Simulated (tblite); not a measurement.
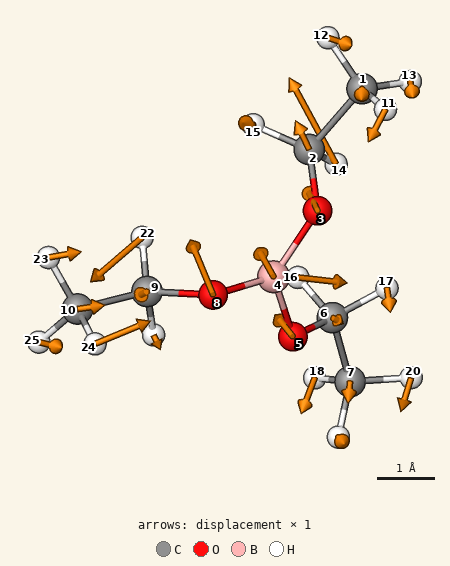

A relaxation of C$_{6}$H$_{15}$BO$_{3}$. The starting structure is drawn; orange arrows show the displacements, at their true length. The two geometries are superimposed by the best rigid fit.

A ball-and-stick model, seen at a tilt.

Theory: tblite, GFN2-xTB geometry optimisation, gas phase. 

> What did the optimiser do to the structure, and how much energy did it gain?

The energy falls by 2.319 eV in 147 geometry steps. The largest move after the best rigid fit is that of an H atom, 1.80 Å. By element the largest moves are H 1.80 Å, O 1.66 Å, B 1.11 Å, C 0.61 Å. Some distances before and after: B–O 1.479 → 1.362 Å, B–O 1.445 → 1.361 Å, C–O 1.368 → 1.416 Å, C–H 1.128 → 1.087 Å. Bond angles that change, for instance: B–O–C 104.5° → 122.4°, O–B–O 127.8° → 119.3°, O–C–H 117.3° → 109.8°. Among other motions, groups turn about B–O by about 105°, B–O by about 70°, C–C by about 55°. The run took 1.1 s on 1 thread of AMD EPYC 9R45 96-Core Processor, on a shared host.
